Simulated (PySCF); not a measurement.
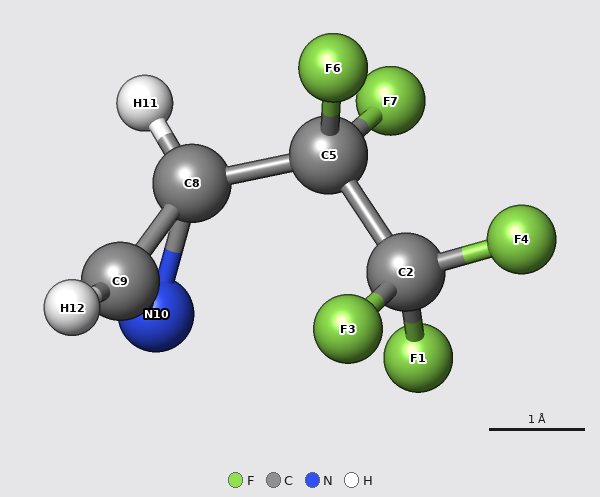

**Figure 1.** The input geometry (ball-and-stick view, seen at a tilt; atoms are numbered from 1 in the order of the input). Bond lengths as drawn: C–C 1.46 to 1.55 Å, C–F 1.33 to 1.36 Å, C–H 1.06 to 1.08 Å and C–N 1.25 to 1.49 Å.

## NMR shielding calculation of C₄H₂F₅N

The run: NMR shielding calculation of C₄H₂F₅N. Method and program: GIAO PBE0/IGLO-II NMR shielding, non-relativistic, gas phase (PySCF 2.14.0).

The geometry comes from this level: GFN2-xTB. Figures and captions count atoms from 1; the log counts them from 0 in places.

### The program's output
```
coarse grid: 12080 points
cycle   1  E = -706.7605025289  dE =  1.942e+00  |g| = 1.160e+00  |ddm| = 2.995e+00
cycle   2  E = -706.4381680827  dE =  3.223e-01  |g| = 1.899e+00  |ddm| = 1.465e+00
cycle   3  E = -706.9794088438  dE = -5.412e-01  |g| = 1.082e-01  |ddm| = 9.199e-01
cycle   4  E = -706.9790173690  dE =  3.915e-04  |g| = 1.139e-01  |ddm| = 1.190e-01
cycle   5  E = -706.9815881586  dE = -2.571e-03  |g| = 1.859e-02  |ddm| = 7.212e-02
cycle   6  E = -706.9816501912  dE = -6.203e-05  |g| = 6.499e-03  |ddm| = 1.410e-02
cycle   7  E = -706.9816578992  dE = -7.708e-06  |g| = 1.095e-03  |ddm| = 4.635e-03
final grid: 124592 points
cycle   8  E = -707.0120608932  dE = -1.137e-04  |g| = 6.767e-03  |ddm| = 2.172e-02
cycle   9  E = -707.0120527638  dE =  8.129e-06  |g| = 9.763e-03  |ddm| = 9.526e-03
cycle  10  E = -707.0120689923  dE = -1.623e-05  |g| = 1.402e-03  |ddm| = 5.625e-03
cycle  11  E = -707.0120692611  dE = -2.687e-07  |g| = 8.076e-04  |ddm| = 1.209e-03
cycle  12  E = -707.0120693853  dE = -1.242e-07  |g| = 2.157e-04  |ddm| = 5.396e-04
cycle  13  E = -707.0120693933  dE = -8.083e-09  |g| = 2.973e-05  |ddm| = 1.384e-04
cycle  14  E = -707.0120693935  dE = -1.621e-10  |g| = 8.932e-06  |ddm| = 2.829e-05
```

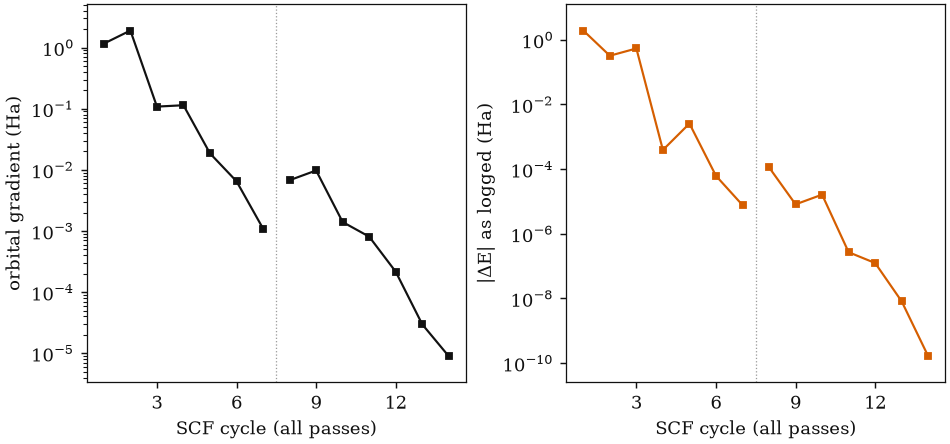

**Figure 2.** Convergence of the self-consistent field: orbital gradient and size of the energy change against the SCF cycle. The dotted line marks the change from a coarse to the final integration grid. The first 7 cycles use a coarse grid, the final grid takes over at cycle 8, and the field converges after 14 cycles in all.

```
converged SCF energy = -707.0120693935

GIAO shielding tensors (ppm)
atom      isotropic    diamagn.    paramagn.     s11        s22        s33       span
  0 F      266.269     472.154    -205.885    192.825    273.274    332.707    139.883
  1 C       60.801     243.149    -182.348     51.479     62.536     68.389     16.909
  2 F      265.426     474.641    -209.214    192.570    269.638    334.071    141.501
  3 F      271.182     469.099    -197.917    192.456    265.662    355.427    162.971
  4 C       65.726     240.413    -174.688     45.161     72.417     79.599     34.437
  5 F      301.580     471.436    -169.856    187.723    350.507    366.510    178.787
  6 F      303.404     470.009    -166.605    199.190    352.402    358.620    159.430
  7 C      161.841     250.063     -88.222     99.102    131.477    254.945    155.843
  8 C       20.214     259.530    -239.316   -155.582     55.973    160.251    315.833
  9 N      -62.150     321.962    -384.112   -400.006    -75.527    289.082    689.088
 10 H       30.105      29.804       0.301     24.179     27.098     39.039     14.861
 11 H       22.048      30.954      -8.907     16.184     24.282     25.678      9.494
```

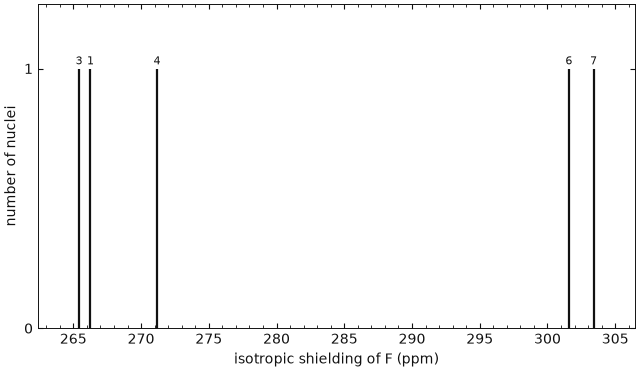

**Figure 3.** Isotropic shieldings of the fluorine nuclei in this fixed geometry, labelled by atom number; shielding grows to the right, so chemical shift grows to the left. The least shielded is F3 (265.4 ppm), the most shielded F7 (303.4 ppm).

This output came from the following input.

### The input
```
{"job": {"kind": "nmr", "xc": "PBE0", "basis": "IGLO-II", "pop": false}, "charge": 0, "multiplicity": 1}
F     -1.704449     0.286510    -1.149305
C     -1.311464     0.439085     0.110763
F     -0.769079     1.660611     0.221068
F     -2.392567     0.415431     0.881458
C     -0.286996    -0.645698     0.532847
F     -0.061920    -0.487042     1.867373
F     -0.879338    -1.855892     0.408606
C      1.020856    -0.596555    -0.221633
C      1.585094     0.669795    -0.672833
N      1.061059     0.002116    -1.588007
H      1.651636    -1.453661    -0.015357
H      2.088367     1.564615    -0.401006
```

The first line tells a small driver script what to run in PySCF; the rest is the geometry in Å.

Command:
```bash
OMP_NUM_THREADS=1 python <driver script> task.json out
```

### Key numbers

| quantity | value |
| --- | --- |
| outcome | converged |
| total energy | −707.012069 hartree |
| HOMO | −8.74 eV |
| LUMO | −1.39 eV |
| dipole moment | 3.07 D |
| isotropic shielding, F | 265.4 to 303.4 ppm |
| isotropic shielding, C | 20.2 to 161.8 ppm |
| isotropic shielding, N | −62.1 ppm |
| isotropic shielding, H | 22.0 to 30.1 ppm |
| hardware | 1 CPU thread, shared host |
| wall time | 42 s |
| peak memory | 0.99 GiB |

### Notes

Settings noted for this run: PBE0/IGLO-II.

Hardware: one thread of Intel Xeon Platinum 8259CL. The machine was shared with other jobs.
